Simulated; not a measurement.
# ScTa3: one candidate structure

Aim: relax ScTa3 from this start, TiAl3 (D0_22) type (I4/mmm, No. 139), and see where it ends.

Method: DFT PBE, scalar-relativistic, plane waves, PAW.

1 further run of the same task is left out (it didn't finish).

### Step 1. The system as given

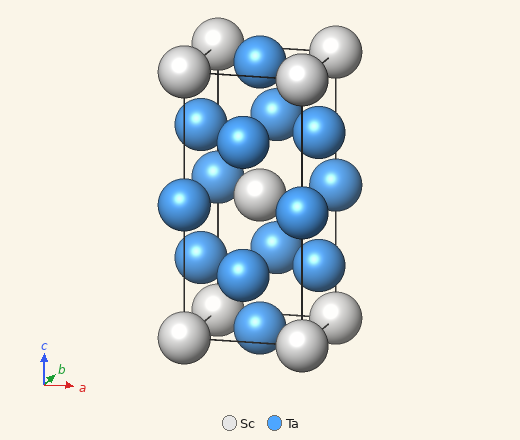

The starting structure, seen slightly off an axis (scandium white, tantalum blue). Atoms on the faces are drawn again on the opposite ones. The cell drawn here is the conventional one.

Structure file:

```cif
data_structure
_symmetry_space_group_name_H-M 'I4/mmm'
_symmetry_Int_Tables_number 139
_cell_length_a 3.9653
_cell_length_b 3.9653
_cell_length_c 8.8576
_cell_angle_alpha 90.000
_cell_angle_beta 90.000
_cell_angle_gamma 90.000
_cell_volume 139.27
loop_
_atom_site_label
_atom_site_type_symbol
_atom_site_symmetry_multiplicity
_atom_site_Wyckoff_symbol
_atom_site_fract_x
_atom_site_fract_y
_atom_site_fract_z
_atom_site_occupancy
Sc1 Sc 2 a 0.00000 0.00000 0.00000 1
Ta1 Ta 2 b 0.50000 0.50000 0.00000 1
Ta2 Ta 4 d 0.50000 0.00000 0.25000 1
```

### Step 2. Probe: one point at the start

The input, input.yaml:

```yaml
crystal:
  lattice:
    - [-1.9826504786, 1.9826504786, 4.4287776925]
    - [1.9826504786, -1.9826504786, 4.4287776925]
    - [1.9826504786, 1.9826504786, -4.4287776925]
  atoms:
    - { symbol: Sc, position: [0.0, 0.0, 0.0] }
    - { symbol: Ta, position: [0.5, 0.5, 0.0] }
    - { symbol: Ta, position: [0.25, 0.75, 0.5] }
    - { symbol: Ta, position: [0.75, 0.25, 0.5] }
basis:
  ecutwfc: 420
kpoints:
  mp_grid: { grid: [6, 6, 6] }
hamiltonian:
  xc: pbe
scf:
  occupations: { method: gaussian, width: 0.1 }
  lower_state_search: "off"
output:
  forces: true
  stress: true
  eigenvalues: true
```

Run with:

```sh
> dft run input.yaml --threads 1 --pin off --max-ram 2560MiB --backend cpu --events-out ev --progress --plain --runs-dir out
```

Standard output, cut to the lines that bear on the results:

```text
Warning: RAYON_NUM_THREADS=1 ignored (pool sized by the plan → 1); use --threads N
[...]
Pseudopotentials: kind: paw
Pseudopotential: Sc, paw, valence charge 11, recommended cutoff 420 eV (normal), Sc.paw
Pseudopotential: Ta, paw, valence charge 13, recommended cutoff 420 eV (normal), Ta.paw
Functional definition: PBE
[...]
Crystal: 4 atoms, lattice volume = 69.636 Å³
Basis set: ecut = 420 eV, 1371 PW (Γ), exchange–correlation on 72×72×72 points (8 copies of the dense FFT grid, shifted against one another)
Bands: 30, of which v1, the nominal top of the filled ones, is band 25 counted from 1 (24 counted from 0)
Symmetry: 16 space group operations
Space group: I4/mmm (ITA 139), of the structure as read, at distance tolerance 4.1e-5 Å
k-points: 30 of 216
[...]
SCF iter   1: F=—  HF=-31931.045329 eV  |F-HF|=—  |Δ(HF+E_count)|=         —  Δρ=6.30e-3  dr2=3.96e-2  ethr=1.77e-3  ⟨swp⟩=4.0  Hψ=3533  notcnv=0
[...]
SCF iter   7: F=-31931.039059 eV  HF=-31931.039059 eV  |F-HF|=1.09e-8  |Δ(HF+E_count)|=   4.92e-8  Δρ=3.31e-6  dr2=1.44e-8  ethr=2.00e-10  ⟨swp⟩=6.6  Hψ=3334  notcnv=0
[...]
SCF converged after 7 iterations
Free energy (F): -31931.039059 eV
[...]
E sigma→0 (E₀):  -31931.028157 eV
Entropy (-TS):   -0.021804 eV (-5.451 meV/atom)
Fermi energy:    18.234439 eV
[...]
--- Forces (eV/Å), atoms counted from 1 ---
  atom   1  Sc    -0.00000000     0.00000000     0.00000000
  atom   2  Ta     0.00000000    -0.00000000     0.00000000
  atom   3  Ta    -0.00000000     0.00000000     0.00000000
  atom   4  Ta     0.00000000     0.00000000    -0.00000000
[...]
--- Stress (GPa, compression-positive) ---
       17.889080       0.000000      -0.000000
        0.000000      17.889080       0.000000
       -0.000000       0.000000      19.092806
  P = ⅓ Tr σ = 18.2903 GPa (182.903 kbar)
--- Band table (eV; the first three rows and the last of 30) ---
[...]
```

Wall time 3.8 s (1 thread of Arm Neoverse V1, shared host); peak memory 0.37 GiB.

The probe gives pressure 18.3 GPa, largest force 0.00 eV/Å, gap on this mesh none (metal). Stress or forces are large, so a loose relaxation on a coarse mesh comes first.

### Step 3. A loose first relaxation

Changes to input.yaml since step 2:

```diff
@@ -23 +23,6 @@
   eigenvalues: true
+relax:
+  adjacent_minimum: "off"
+  f_tol: 0.04
+  max_steps: 70
+  cell: { stress_tol: 0.4 }
```

Run with:

```sh
> dft run input.yaml --threads 1 --pin off --max-ram 2560MiB --backend cpu --events-out ev --progress --plain --runs-dir out
```

Standard output:

```text
Warning: RAYON_NUM_THREADS=1 ignored (pool sized by the plan → 1); use --threads N
Engine: dft, aarch64-unknown-linux-gnu
Pseudopotentials: kind: paw
Pseudopotential: Sc, paw, valence charge 11, recommended cutoff 420 eV (normal), Sc.paw
Pseudopotential: Ta, paw, valence charge 13, recommended cutoff 420 eV (normal), Ta.paw
Functional definition: PBE
  parameter kappa = 0.804
  parameter beta = 0.06672455060314922
  exchange = pbe_x(kappa = kappa, mu = beta*pi^2/3)
  correlation = pbe_c(beta = beta)
Crystal: 4 atoms, lattice volume = 69.636 Å³
Basis set: ecut = 420 eV, 1371 PW (Γ), exchange–correlation on 72×72×72 points (8 copies of the dense FFT grid, shifted against one another)
Bands: 30, of which v1, the nominal top of the filled ones, is band 25 counted from 1 (24 counted from 0)
Symmetry: 16 space group operations
Space group: I4/mmm (ITA 139), of the structure as read, at distance tolerance 4.1e-5 Å
k-points: 30 of 216
Non-local potential: Sc, projectors of the file, l = 0: 3, l = 1: 2, l = 2: 3, l = 3: 1
Non-local potential: Ta, projectors of the file, l = 0: 3, l = 1: 2, l = 2: 2, l = 3: 1
PAW form: soft (Blöchl's): semilocal exchange-correlation on the pseudo side does not see the compensation charge
PAW one-centre angular grid: Sc, 590 points (default); XC on 64 Gauss nodes
PAW one-centre angular grid: Ta, 590 points (default); XC on 64 Gauss nodes
Initial density: superposition of atomic densities (neutral atoms: chi_scale 0, normalization atom), corrected by the library's trained network
Initial wavefunctions: pseudopotential atomic-orbital guess
Functional: x = pbe(κ = 0.804, μ = 0.2195149727645171), c = pbe(β = 0.06672455060314922)
SCF iter   1: F=—  HF=-31931.045328 eV  |F-HF|=—  |Δ(HF+E_count)|=         —  Δρ=6.30e-3  dr2=3.96e-2  ethr=1.77e-3  ⟨swp⟩=4.0  Hψ=3533  notcnv=0
preconditioner: auto → Kerker (q_TF=auto, 2.582 Å⁻¹)  [metal: Δε(μ)=0.011 eV  Ē_g=3.572 eV  σ=0.100 eV  W_gap=0.06  n_scr=14 (ndim 8)  ℏωp=18.9 eV  f_vac=0.000  D(μ)=4.50/eV (n_scr^D=36)]
SCF iter   2: F=—  HF=-31931.039592 eV  |F-HF|=—  |Δ(HF+E_count)|=   5.74e-3  Δρ=2.84e-3  dr2=3.90e-3  ethr=7.91e-5  ⟨swp⟩=1.3  Hψ=1161  notcnv=0
SCF iter   3: F=—  HF=-31931.039184 eV  |F-HF|=—  |Δ(HF+E_count)|=   4.08e-4  Δρ=1.27e-3  dr2=8.91e-4  ethr=7.81e-6  ⟨swp⟩=1.6  Hψ=935  notcnv=0
SCF iter   4: F=—  HF=-31931.039072 eV  |F-HF|=—  |Δ(HF+E_count)|=   1.12e-4  Δρ=2.11e-4  dr2=4.93e-5  ethr=1.78e-6  ⟨swp⟩=2.0  Hψ=1158  notcnv=0
SCF iter   5: F=—  HF=-31931.039060 eV  |F-HF|=—  |Δ(HF+E_count)|=   1.20e-5  Δρ=7.93e-5  dr2=3.33e-6  ethr=9.85e-8  ⟨swp⟩=2.1  Hψ=1102  notcnv=0
SCF iter   6: F=—  HF=-31931.039059 eV  |F-HF|=—  |Δ(HF+E_count)|=   4.57e-7  Δρ=1.95e-5  dr2=3.98e-7  ethr=6.66e-9  ⟨swp⟩=2.0  Hψ=1254  notcnv=0
SCF iter   7: F=-31931.039059 eV  HF=-31931.039059 eV  |F-HF|=1.09e-8  |Δ(HF+E_count)|=   4.92e-8  Δρ=3.31e-6  dr2=1.44e-8  ethr=2.00e-10  ⟨swp⟩=6.5  Hψ=3333  notcnv=0
SCF 1 converged in 7 iterations: F = -31931.039059 eV  dr2 = 1.44e-8
relax step   1: F+E_penalty+E_count = -31931.03905940 eV  Δ(F+E_penalty+E_count) = +0.000e0 eV  max|allowed force component| = 3.469e-18 eV/Å  Δτ_max = 0.0000 Å  P = +18.290 GPa  Ω = 69.636 Å³  (7 SCF iters, dr2 threshold 1.00e-7 eV, accepted)
Crystal: 4 atoms, lattice volume = 79.146 Å³
Basis set: ecut = 420 eV, 1555 PW (Γ), exchange–correlation on 72×72×72 points (8 copies of the dense FFT grid, shifted against one another)
Initial density: handed on by an earlier stage of this run
Initial wavefunctions: those handed on with the density
iter 1 solved again at ethr=6.14e-5 eV; its pass at ethr=3.10e-3 eV (dr2=3.07e-2 eV) is discarded
SCF iter   1: F=—  HF=-31931.419335 eV  |F-HF|=—  |Δ(HF+E_count)|=         —  Δρ=4.68e-3  dr2=3.05e-2  ethr=6.14e-5  ⟨swp⟩=1.1  Hψ=5532  notcnv=0
preconditioner: auto → Kerker (q_TF=auto, 2.527 Å⁻¹)  [metal: Δε(μ)=0.016 eV  Ē_g=3.231 eV  σ=0.100 eV  W_gap=0.09  n_scr=14 (ndim 8)  ℏωp=17.7 eV  f_vac=0.000  D(μ)=5.78/eV (n_scr^D=68)]
SCF iter   2: F=—  HF=-31931.417922 eV  |F-HF|=—  |Δ(HF+E_count)|=   1.41e-3  Δρ=2.16e-3  dr2=3.20e-3  ethr=6.10e-5  ⟨swp⟩=2.0  Hψ=1192  notcnv=0
SCF iter   3: F=—  HF=-31931.418006 eV  |F-HF|=—  |Δ(HF+E_count)|=   8.37e-5  Δρ=9.21e-4  dr2=9.41e-4  ethr=6.41e-6  ⟨swp⟩=2.0  Hψ=1102  notcnv=0
SCF iter   4: F=—  HF=-31931.417913 eV  |F-HF|=—  |Δ(HF+E_count)|=   9.30e-5  Δρ=2.59e-4  dr2=7.40e-5  ethr=1.88e-6  ⟨swp⟩=2.0  Hψ=1121  notcnv=0
SCF iter   5: F=—  HF=-31931.417906 eV  |F-HF|=—  |Δ(HF+E_count)|=   7.39e-6  Δρ=8.87e-5  dr2=8.18e-6  ethr=1.48e-7  ⟨swp⟩=2.0  Hψ=1161  notcnv=0
SCF iter   6: F=—  HF=-31931.417905 eV  |F-HF|=—  |Δ(HF+E_count)|=   4.66e-7  Δρ=1.96e-5  dr2=4.49e-7  ethr=1.64e-8  ⟨swp⟩=2.0  Hψ=1161  notcnv=0
SCF iter   7: F=-31931.417905 eV  HF=-31931.417905 eV  |F-HF|=1.03e-8  |Δ(HF+E_count)|=   6.99e-8  Δρ=3.35e-6  dr2=1.37e-8  ethr=8.00e-10  ⟨swp⟩=5.6  Hψ=3506  notcnv=0
SCF 2 converged in 7 iterations: F = -31931.417905 eV  dr2 = 1.37e-8
relax step   2: F+E_penalty+E_count = -31931.41790500 eV  Δ(F+E_penalty+E_count) = -3.788e-1 eV  max|allowed force component| = 1.626e-19 eV/Å  Δτ_max = 0.0000 Å  P = -3.356 GPa  Ω = 79.146 Å³  energy of the carried Pulay correction = -3.234e-3 eV  (7 SCF iters, dr2 threshold 4.00e-7 eV, accepted)
Crystal: 4 atoms, lattice volume = 77.506 Å³
Basis set: ecut = 420 eV, 1539 PW (Γ), exchange–correlation on 72×72×72 points (8 copies of the dense FFT grid, shifted against one another)
iter 1 solved again at ethr=1.36e-6 eV; its pass at ethr=3.10e-3 eV (dr2=6.79e-4 eV) is discarded
SCF iter   1: F=—  HF=-31931.438284 eV  |F-HF|=—  |Δ(HF+E_count)|=         —  Δρ=7.35e-4  dr2=6.76e-4  ethr=1.36e-6  ⟨swp⟩=3.0  Hψ=5487  notcnv=0
preconditioner: auto → Kerker (q_TF=auto, 2.536 Å⁻¹)  [metal: Δε(μ)=0.023 eV  Ē_g=3.271 eV  σ=0.100 eV  W_gap=0.13  n_scr=14 (ndim 8)  ℏωp=17.9 eV  f_vac=0.000  D(μ)=5.61/eV (n_scr^D=68)]
SCF iter   2: F=—  HF=-31931.438254 eV  |F-HF|=—  |Δ(HF+E_count)|=   2.95e-5  Δρ=3.41e-4  dr2=6.74e-5  ethr=1.35e-6  ⟨swp⟩=2.0  Hψ=1074  notcnv=0
SCF iter   3: F=—  HF=-31931.438258 eV  |F-HF|=—  |Δ(HF+E_count)|=   3.79e-6  Δρ=1.46e-4  dr2=1.89e-5  ethr=1.35e-7  ⟨swp⟩=2.0  Hψ=1087  notcnv=0
SCF iter   4: F=—  HF=-31931.438257 eV  |F-HF|=—  |Δ(HF+E_count)|=   1.26e-6  Δρ=3.68e-5  dr2=1.42e-6  ethr=3.79e-8  ⟨swp⟩=2.0  Hψ=1132  notcnv=0
SCF iter   5: F=-31931.438257 eV  HF=-31931.438257 eV  |F-HF|=9.32e-8  |Δ(HF+E_count)|=   1.38e-7  Δρ=1.28e-5  dr2=1.82e-7  ethr=8.00e-10  ⟨swp⟩=5.8  Hψ=3489  notcnv=0
SCF 3 converged in 5 iterations: F = -31931.438257 eV  dr2 = 1.82e-7
relax step   3: F+E_penalty+E_count = -31931.43825656 eV  Δ(F+E_penalty+E_count) = -2.035e-2 eV  max|allowed force component| = 1.626e-19 eV/Å  Δτ_max = 0.0000 Å  P = -0.444 GPa  Ω = 77.506 Å³  energy of the carried Pulay correction = -2.705e-3 eV  (5 SCF iters, dr2 threshold 4.00e-7 eV, accepted)
Crystal: 4 atoms, lattice volume = 77.261 Å³
iter 1 solved again at ethr=4.01e-8 eV; its pass at ethr=3.10e-3 eV (dr2=2.00e-5 eV) is discarded
SCF iter   1: F=—  HF=-31931.438688 eV  |F-HF|=—  |Δ(HF+E_count)|=         —  Δρ=1.26e-4  dr2=1.79e-5  ethr=4.01e-8  ⟨swp⟩=3.0  Hψ=4987  notcnv=0
preconditioner: auto → Kerker (q_TF=auto, 2.537 Å⁻¹)  [metal: Δε(μ)=0.020 eV  Ē_g=3.281 eV  σ=0.100 eV  W_gap=0.11  n_scr=14 (ndim 8)  ℏωp=17.9 eV  f_vac=0.000  D(μ)=5.65/eV (n_scr^D=68)]
SCF iter   2: F=—  HF=-31931.438688 eV  |F-HF|=—  |Δ(HF+E_count)|=   6.73e-7  Δρ=6.43e-5  dr2=2.20e-6  ethr=3.59e-8  ⟨swp⟩=2.0  Hψ=1053  notcnv=0
SCF iter   3: F=—  HF=-31931.438689 eV  |F-HF|=—  |Δ(HF+E_count)|=   6.27e-8  Δρ=2.73e-5  dr2=6.47e-7  ethr=8.00e-10  ⟨swp⟩=5.5  Hψ=3292  notcnv=0
SCF iter   4: F=-31931.438688 eV  HF=-31931.438688 eV  |F-HF|=1.42e-8  |Δ(HF+E_count)|=   3.99e-8  Δρ=5.86e-6  dr2=3.09e-8  ethr=8.00e-10  ⟨swp⟩=4.7  Hψ=3135  notcnv=0
SCF 4 converged in 4 iterations: F = -31931.438688 eV  dr2 = 3.09e-8
relax step   4: F+E_penalty+E_count = -31931.43868845 eV  Δ(F+E_penalty+E_count) = -4.319e-4 eV  max|allowed force component| = 1.626e-19 eV/Å  Δτ_max = 0.0000 Å  P = +0.017 GPa  Ω = 77.261 Å³  energy of the carried Pulay correction = -2.624e-3 eV  (4 SCF iters, dr2 threshold 4.00e-7 eV, accepted)
Basis set: ecut = 420 eV, 1539 PW (Γ), exchange–correlation on 80×80×80 points (8 copies of the dense FFT grid, shifted against one another)
Initial wavefunctions: pseudopotential atomic-orbital guess (no wavefunctions were taken with the density)
iter 1 solved again at ethr=2.87e-8 eV; its pass at ethr=3.10e-3 eV (dr2=1.44e-5 eV) is discarded
SCF iter   1: F=—  HF=-31931.441748 eV  |F-HF|=—  |Δ(HF+E_count)|=         —  Δρ=5.38e-4  dr2=8.85e-6  ethr=2.87e-8  ⟨swp⟩=3.2  Hψ=6133  notcnv=0
SCF iter   2: F=—  HF=-31931.442039 eV  |F-HF|=—  |Δ(HF+E_count)|=   2.91e-4  Δρ=2.75e-4  dr2=2.55e-6  ethr=1.77e-8  ⟨swp⟩=1.0  Hψ=900  notcnv=0
SCF iter   3: F=—  HF=-31931.442144 eV  |F-HF|=—  |Δ(HF+E_count)|=   1.05e-4  Δρ=1.52e-5  dr2=2.29e-7  ethr=5.11e-9  ⟨swp⟩=3.0  Hψ=1696  notcnv=0
SCF iter   4: F=—  HF=-31931.442144 eV  |F-HF|=—  |Δ(HF+E_count)|=   1.93e-8  Δρ=3.70e-6  dr2=4.68e-9  ethr=4.58e-10  ⟨swp⟩=2.0  Hψ=1113  notcnv=0
SCF iter   5: F=-31931.442144 eV  HF=-31931.442144 eV  |F-HF|=1.07e-9  |Δ(HF+E_count)|=   7.13e-9  Δρ=1.10e-6  dr2=1.50e-9  ethr=5.12e-12  ⟨swp⟩=4.4  Hψ=2987  notcnv=0
SCF 5 converged in 5 iterations: F = -31931.442144 eV  dr2 = 1.50e-9
relax step   5: F+E_penalty+E_count = -31931.44214409 eV  Δ(F+E_penalty+E_count) = -3.456e-3 eV  max|allowed force component| = 1.626e-19 eV/Å  Δτ_max = 0.0000 Å  P = +0.050 GPa  Ω = 77.261 Å³  stress off target by 6.97e-2 GPa  SCF on the basis re-selected at this cell (its energy is not comparable with the rows above)  (5 SCF iters)
basis re-selected at this cell: Δ(F+E_penalty+E_count) = -3.456e-3 eV, ΔP = +0.032 GPa vs the last step (what re-selecting the basis moved, of the pressure what is left beyond the Pulay correction that the steps carried, after the strain that the cell walked since its last selection, with what the two solves' SCF thresholds leave and, on support functions, any second-order correction that the steps lacked; it is no measure of the basis error at this ecutwfc). The dense FFT grid was sized anew with the basis: this SCF ran on 40×40×40 points, the steps before it on 36×36×36, so part of this shift can come from that change (see relax.cell in the input reference). This SCF's stress stands 6.97e-2 GPa from its target on what of the cell is left free (relax.cell.stress_tol is 4.00e-1 GPa) and its largest allowed force component is 1.63e-19 eV/Å (relax.f_tol is 4.00e-2 eV/Å): within both
SCF converged after 5 iterations
Free energy (F): -31931.442144 eV
Harris-Foulkes:  -31931.442144 eV  (|F-HF|=1.07e-9)
Internal energy: -31931.413880 eV  (E = F + TS)
E sigma→0 (E₀):  -31931.428012 eV
Entropy (-TS):   -0.028264 eV (-7.066 meV/atom)
Fermi energy:    16.177411 eV
--- Per-component energies (eV) ---
  E_band       = -506.122698
  E_kinetic    = 1356.903424
  E_local      = -2519.656100  (includes V_loc(G=0)·N_el)
  E_nonlocal   = 126.091597
  E_hartree    = 861.917436
  E_xc         = -758.598748
  E_vxc        = -739.862803  (∫ρ·V_xc dr)
  E_paw        = -26144.397068  (= ΣΔE_a)
  E_vpaw       = -453.434514  (= ΣTr[D̂ρ^β])
  E_aug_tail   = 0.000443  (compensation charges beyond the density's cutoff)
  E_ewald      = -4853.674864
  E_smearing   = -0.028264  (= −TS)
  E_closure    = -0.000000  (closes the sum)
  Σ components = -31931.442144   (vs F -31931.442144, Δ=0.00e0)
--- Forces (eV/Å), atoms counted from 1 ---
  atom   1  Sc     0.00000000     0.00000000    -0.00000000
  atom   2  Ta    -0.00000000     0.00000000     0.00000000
  atom   3  Ta     0.00000000     0.00000000     0.00000000
  atom   4  Ta     0.00000000    -0.00000000     0.00000000
  max |Σ_I F_I| component: 2.17e-19 eV/Å
--- Stress (GPa, compression-positive) ---
        0.069697       0.000000      -0.000000
        0.000000       0.069697      -0.000000
        0.000000       0.000000       0.009864
  P = ⅓ Tr σ = 0.0498 GPa (0.498 kbar)
--- Band table (eV; the first three rows and the last of 30) ---
  k-point 0: bands = ["-51.4229", "-51.3044", "-51.2257", "-32.3377", "-18.1238", "-18.1051", "-18.1051", "-17.9777", "-17.9777", "-17.6748", "-17.5510", "-17.4723", "-17.4723", "-11.0215", "-11.0215", "-11.0135", "8.7997", "12.4027", "13.2290", "13.6187", "14.0150", "15.2710", "15.2710", "15.7567", "15.7567", "16.3244", "17.8083", "17.8083", "17.8147", "17.9884"]
  k-point 1: bands = ["-51.4207", "-51.2956", "-51.2362", "-32.3376", "-18.1877", "-18.0267", "-18.0172", "-17.9774", "-17.9402", "-17.6575", "-17.6548", "-17.5679", "-17.4587", "-11.0461", "-11.0227", "-11.0149", "9.5125", "12.9897", "13.8205", "14.1113", "14.3809", "14.5163", "14.6020", "15.8155", "16.0132", "16.6373", "16.7145", "17.3695", "17.9991", "18.4211"]
  k-point 2: bands = ["-51.4172", "-51.2773", "-51.2573", "-32.3370", "-18.2629", "-18.0877", "-18.0463", "-17.9527", "-17.8936", "-17.6300", "-17.6292", "-17.5981", "-17.4331", "-11.0532", "-11.0248", "-11.0177", "11.2665", "12.9560", "13.0766", "14.0860", "14.9581", "15.2046", "15.3858", "15.6684", "15.8230", "16.6698", "16.8136", "17.0801", "17.3844", "17.5708"]
  k-point 29: bands = ["-51.4164", "-51.3109", "-51.2257", "-32.3384", "-18.1899", "-18.1899", "-17.8795", "-17.8795", "-17.8463", "-17.8336", "-17.6701", "-17.4838", "-17.4838", "-11.0314", "-11.0187", "-11.0187", "10.6161", "11.5209", "12.3712", "12.7672", "13.5413", "13.5413", "14.2798", "15.2982", "16.2436", "16.9075", "19.1659", "19.1659", "19.4824", "19.4824"]
--- Relaxed structure (4 steps of the walk, 4 accepted, 1 SCFs on fresh bases) ---
  F+E_penalty+E_count = -31931.44214409 eV   max|allowed force component| = 1.626e-19 eV/Å   (the final SCF, on the basis selected at the relaxed cell)
  cell:  # Å, volume = 77.2611 Å³
    - [-2.048821093029356, 2.048821093029356, 4.601427489817785]
    - [2.048821093029356, -2.048821093029356, 4.601427489817785]
    - [2.048821093029356, 2.048821093029356, -4.601427489817785]
  atoms:
    - { symbol: Sc, position: [-2.4552358819319926e-35, -2.0042686538477183e-35, -3.986224206568427e-35] }
    - { symbol: Ta, position: [0.49999999999999994, 0.49999999999999994, 2.4031504276900152e-34] }
    - { symbol: Ta, position: [0.24999999999999997, 0.75, 0.5] }
    - { symbol: Ta, position: [0.75, 0.24999999999999997, 0.5] }
```

Run time: 22 s. Hardware: 1 thread of Arm Neoverse V1, shared host; peak memory 0.4 GiB.

Step by step:

| step | energy from step 1 (eV/cell) | largest force component (eV/Å) | pressure (GPa) | volume (Å³) |
| --- | --- | --- | --- | --- |
| 1 | 0.0000 | 0.0000 | 18.29 | 69.64 |
| 2 | -0.3788 | 0.0000 | -3.36 | 79.15 |
| 3 | -0.3992 | 0.0000 | -0.44 | 77.51 |
| 4 | -0.3996 | 0.0000 | 0.02 | 77.26 |
| 5 | -0.4031 | 0.0000 | 0.05 | 77.26 |

Step 1 is the start. Step 5 repeats the geometry before it on a plane-wave basis chosen anew for that cell, so its energy need not be comparable with the rows above.

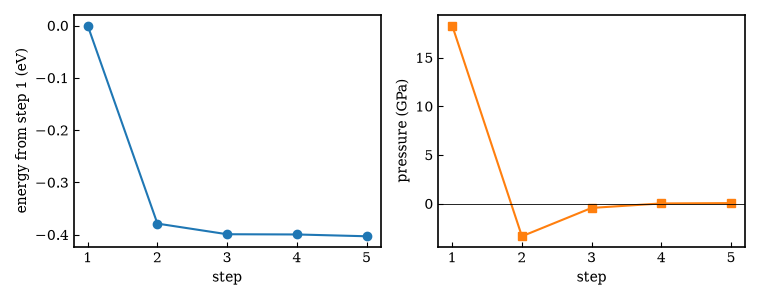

Energy and pressure along the relaxation.

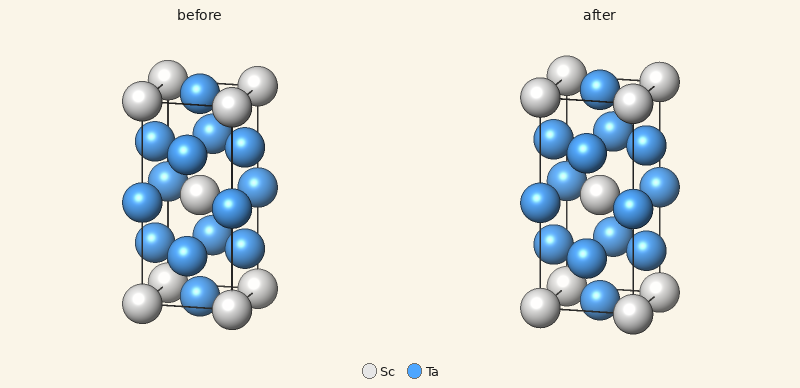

The structure before (left) and after (right) the relaxation, drawn at the same scale.

Lengths and angles in the start's conventional setting:

|  | before | after | change |
| --- | --- | --- | --- |
| a (Å) | 3.965 | 4.098 | +3.3 % |
| b (Å) | 3.965 | 4.098 | +3.3 % |
| c (Å) | 8.858 | 9.203 | +3.9 % |
| volume (Å³/atom) | 17.41 | 19.32 | +10.9 % |
| shortest distance (Å) | 2.804 | 2.897 | +3.3 % |
| space group (0.01 Å) | I4/mmm | I4/mmm | same |

The run keeps the 16 symmetry operations of the start, so it could not have lowered the symmetry.

[end of part 1 of 2]
